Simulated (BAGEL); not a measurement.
# C2HBrFO+ (SMILES [O+]#CC(F)Br): HF/STO-3G (density fitting with qzvpp-jkfit)

Aim: the vertical singlet–triplet gap of C2HBrFO+ at HF/STO-3G (density fitting with qzvpp-jkfit), from 2 runs. 

The calculation is run with BAGEL 1.2.2.

10 further runs of the same task are left out: 7 that didn't finish, 3 set aside as unsound or not needed.

## Step 1: The molecule

The species is C2HBrFO+ (6 atoms), meant as a singlet with charge +1. SMILES: `[O+]#CC(F)Br`. The coordinates come from a GFN2-xTB relaxation.

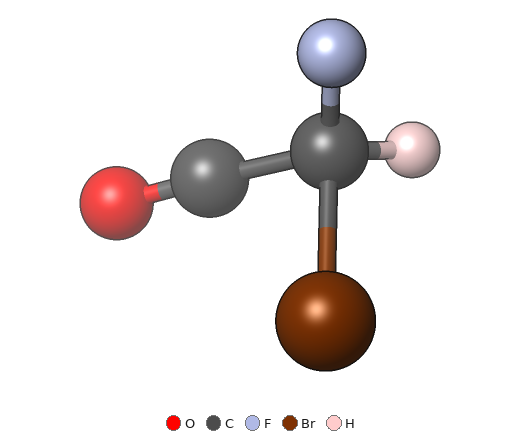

The structure, seen from a chosen angle (oxygen red, carbon dark grey, fluorine light blue, bromine brown, hydrogen pink).

## Step 2: The energy at HF/STO-3G (density fitting with qzvpp-jkfit)

File input.json:

```json
{ "bagel" : [

{
  "title" : "molecule",
  "basis" : "sto-3g",
  "df_basis" : "qzvpp-jkfit",
  "angstrom" : "true",
  "geometry" : [
    { "atom" : "O", "xyz" : [   -1.190920,   -1.670690,   -0.266420 ] },
    { "atom" : "C", "xyz" : [   -0.484900,   -0.839310,   -0.035790 ] },
    { "atom" : "C", "xyz" : [    0.386180,    0.262910,    0.234180 ] },
    { "atom" : "F", "xyz" : [    1.640400,    0.108720,   -0.132500 ] },
    { "atom" : "Br", "xyz" : [   -0.666590,    1.454410,   -1.055940 ] },
    { "atom" : "H", "xyz" : [    0.315830,    0.683960,    1.256460 ] }
  ]
},
{
  "title" : "hf",
  "charge" : 1
},
{
  "title" : "print",
  "file" : "orbitals.molden",
  "orbitals" : "true"
}

]}
```

On the command line:

```sh
$ BAGEL_NUM_THREADS=1 BAGEL input.json > input.out
```

What it wrote:

```text
* using 1 threads per process

  ===============================================================
  ===============================================================

  *** Geometry ***

  { "atom" : "O", "xyz" : [     -2.250513,     -3.157147,     -0.503461 ] },
  { "atom" : "C", "xyz" : [     -0.916328,     -1.586066,     -0.067633 ] },
  { "atom" : "C", "xyz" : [      0.729774,      0.496828,      0.442536 ] },
  { "atom" : "F", "xyz" : [      3.099907,      0.205451,     -0.250389 ] },
  { "atom" : "Br", "xyz" : [     -1.259673,      2.748437,     -1.995437 ] },
  { "atom" : "H", "xyz" : [      0.596832,      1.292497,      2.374365 ] },

  Number of auxiliary basis functions:      588

  Since a DF basis is specified, we compute 2- and 3-index integrals:
    o Being stored without compression. Storage requirement is 0.007 GB

  Number of basis functions:       39
  Number of electrons      :       65

    * METHOD: MOLECULE                             0.26

  *** RHF ***

  === Nuclear Repulsion ===
   309.3323618085

      * DIIS with orbital gradients will be used.

  === RHF iteration (sto-3g) ===
      0      -2791.30324915          0.02746626           0.06
      1      -2791.47704445          0.02270686           0.05
      2      -2791.62415322          0.00260602           0.05
      3      -2791.62752741          0.00079741           0.05
      4      -2791.62816079          0.00022196           0.05
      5      -2791.62822863          0.00005784           0.05
      6      -2791.62823290          0.00002112           0.05
      7      -2791.62823350          0.00000775           0.05
      8      -2791.62823358          0.00000305           0.05
      9      -2791.62823359          0.00000121           0.05
     10      -2791.62823359          0.00000039           0.05
     11      -2791.62823359          0.00000011           0.05
     12      -2791.62823359          0.00000003           0.05
     13      -2791.62823359          0.00000001           0.05
     14      -2791.62823359          0.00000000           0.05
    * SCF iteration converged.

    * Permanent dipole moment:
           (    0.059835,     1.492391,    -1.250996) a.u.

    * METHOD: HF                                   0.94

    * METHOD: PRINT                                0.00

  ===============================================================
```

Run time: 1.4 s. Hardware: 1 thread of Arm Neoverse V2, shared host; peak memory 0.085 GiB.

## Step 3: The triplet, same level

File input.json:

```json
{ "bagel": [

{
  "title": "molecule",
  "basis": "sto-3g",
  "df_basis": "qzvpp-jkfit",
  "angstrom": true,
  "geometry": [
    { "atom": "O", "xyz": [      -1.190920,      -1.670690,      -0.266420 ] },
    { "atom": "C", "xyz": [      -0.484900,      -0.839310,      -0.035790 ] },
    { "atom": "C", "xyz": [       0.386180,       0.262910,       0.234180 ] },
    { "atom": "F", "xyz": [       1.640400,       0.108720,      -0.132500 ] },
    { "atom": "Br", "xyz": [      -0.666590,       1.454410,      -1.055940 ] },
    { "atom": "H", "xyz": [       0.315830,       0.683960,       1.256460 ] }
  ]
},

{
  "title": "uhf",
  "charge": 1,
  "nopen": 2
},

{
  "title": "print",
  "file": "orbitals.molden",
  "orbitals": true
}

]}
```

On the command line:

```sh
$ BAGEL_NUM_THREADS=1 BAGEL input.json > input.out
```

What it wrote:

```text
* using 1 threads per process

  ===============================================================
  ===============================================================

  *** Geometry ***

  { "atom" : "O", "xyz" : [     -2.250513,     -3.157147,     -0.503461 ] },
  { "atom" : "C", "xyz" : [     -0.916328,     -1.586066,     -0.067633 ] },
  { "atom" : "C", "xyz" : [      0.729774,      0.496828,      0.442536 ] },
  { "atom" : "F", "xyz" : [      3.099907,      0.205451,     -0.250389 ] },
  { "atom" : "Br", "xyz" : [     -1.259673,      2.748437,     -1.995437 ] },
  { "atom" : "H", "xyz" : [      0.596832,      1.292497,      2.374365 ] },

  Number of auxiliary basis functions:      588

  Since a DF basis is specified, we compute 2- and 3-index integrals:
    o Being stored without compression. Storage requirement is 0.007 GB

  Number of basis functions:       39
  Number of electrons      :       65

    * METHOD: MOLECULE                             0.30

  *** Open-shell HF ***

  === Nuclear Repulsion ===
   309.3323618085

      * DIIS with orbital gradients will be used.

  === UHF iteration (sto-3g) ===
      0      -2791.23652770          0.04410513           0.12
      1      -2791.38794398          0.03475089           0.12
      2      -2791.44435830          0.02390611           0.12
      3      -2791.49525509          0.00177130           0.12
      4      -2791.49693757          0.00061678           0.12
      5      -2791.49719610          0.00032267           0.12
      6      -2791.49732783          0.00022211           0.12
      7      -2791.49742853          0.00014399           0.12
      8      -2791.49749396          0.00008446           0.12
      9      -2791.49751673          0.00006963           0.12
[... 53 lines of this table left out ...]
     63      -2791.49760494          0.00000003           0.12
     64      -2791.49760494          0.00000002           0.12
     65      -2791.49760494          0.00000002           0.12
     66      -2791.49760494          0.00000001           0.12
    * SCF iteration converged.

    * S^2 (UHF) is 2.0182

    * Permanent dipole moment:
           (    0.066712,    -0.025845,    -0.676045) a.u.

    * METHOD: UHF                                  8.20

    * METHOD: PRINT                                0.00

  ===============================================================
```

It took 8.7 s on 1 thread of Arm Neoverse V2, shared host; peak memory 0.085 GiB.

## Step 4: Summary of results

At HF/STO-3G (density fitting with qzvpp-jkfit):

```
                                        quantity           value
                           singlet: total energy  -2791.62823 Eh
                            singlet: HOMO energy       -15.57 eV
                            singlet: LUMO energy        -2.85 eV
                          singlet: HOMO–LUMO gap        12.73 eV
                           triplet: total energy  -2791.49760 Eh
                                   triplet: ⟨S²⟩           2.018
vertical energy of the triplet above the singlet        3.555 eV
```

**Reading.** At this shape the triplet lies 3.55 eV (82 kcal/mol) above the singlet. In a minimal basis such a difference can be off by several eV, whatever the method.
